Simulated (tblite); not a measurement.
# Run report: C$_{3}$H$_{10}$AsSi$_{2}$, frequency calculation

System: C$_{3}$H$_{10}$AsSi$_{2}$, multiplicity 2.
Method: GFN2-xTB harmonic vibrations, gas phase (tblite 0.8.0).

It belongs to a series of runs on one base structure; here: H removed from sp3 C.

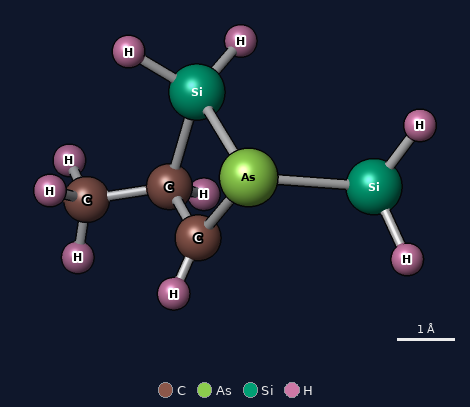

*The structure (ball-and-stick view, seen at a tilt).*

Bond lengths as drawn: As–C 1.91 Å, As–Si 2.34 to 2.35 Å, C–C 1.50 to 1.52 Å, C–H 1.08 to 1.10 Å, C–Si 1.93 Å and H–Si 1.47 Å.

**The input**
```
{"job": {"kind": "ir", "xc": "GFN2-xTB", "basis": "xTB"}, "charge": 0, "multiplicity": 2}
C     -2.373127    -0.629756     0.628754
C     -0.906697    -0.462076     0.248908
C     -0.004331    -0.118471     1.392628
As     1.086548     1.362898     0.886515
Si     2.969833     0.201190     0.086754
Si    -0.411455     1.019189    -0.883212
H     -2.756791     0.291909     1.064990
H     -2.496225    -1.427904     1.361702
H     -2.972592    -0.872229    -0.247346
H     -0.574589    -1.400423    -0.219278
H     -0.250017    -0.436833     2.398079
H      3.772276     1.096120    -0.756656
H      2.658329    -0.995721    -0.707035
H      3.804201    -0.225947     1.217205
H     -0.041320     0.615041    -2.249311
H     -1.511642     1.991958    -0.966625
```

The first line tells a small driver script what to run in tblite; the rest is the geometry in Å.

Launch command:
```bash
OMP_NUM_THREADS=1 python <driver script> task.json out
```

**The program's output**
```
mode    cm-1     km/mol
  1      23.8      0.24
  2      58.0      0.19
  3      87.1      0.17
  4     122.7      1.11
  5     208.9      0.25
  6     245.1      0.09
  7     297.0      5.86
  8     322.4      0.61
  9     338.4      1.74
 10     350.8      2.01
 11     398.7     43.95
 12     410.9     26.79
 13     434.1     14.80
 14     443.7     10.12
 15     516.6     19.14
 16     592.6    242.80
 17     651.2     55.45
 18     698.2      3.16
 19     758.9    748.61
 20     782.3    186.30
 21     787.2    195.51
 22     806.7    166.67
 23     944.0      7.01
 24     972.8      7.05
 25    1063.1      0.15
 26    1084.9      5.05
 27    1152.8      4.19
 28    1196.8     15.20
 29    1265.4      0.96
 30    1407.3      0.91
 31    1500.7      2.29
 32    1508.0      2.00
 33    2162.5    251.84
 34    2174.7    368.97
 35    2191.8    393.70
 36    2201.7    239.15
 37    2203.7    336.12
 38    2824.1     48.63
 39    2991.5     31.10
 40    3006.4     30.17
 41    3011.2    100.09
 42    3014.1     30.29
```

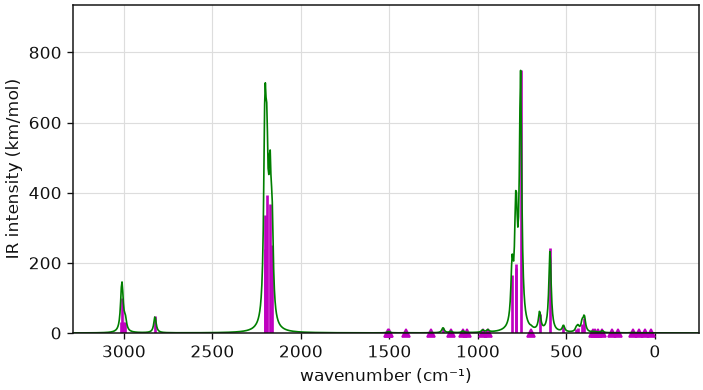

*Harmonic infrared spectrum, unscaled: sticks (degenerate modes added up, dark ones marked on the axis) with a Lorentzian envelope of 16 cm⁻¹ full width, scaled to the tallest stick.*

42 modes from 24 to 3014 cm⁻¹, none imaginary. The strongest line is at 759 cm⁻¹ (749 km/mol).

**Summary**

- outcome: converged
- total energy: −469.6726 eV
- zero-point energy: 67.4940 kcal/mol
- hardware: 1 CPU thread, shared host
- wall time: 0.65 s
- peak memory: 0.18 GiB

Hardware used: one thread of Arm Neoverse V1. The machine was shared with other jobs.
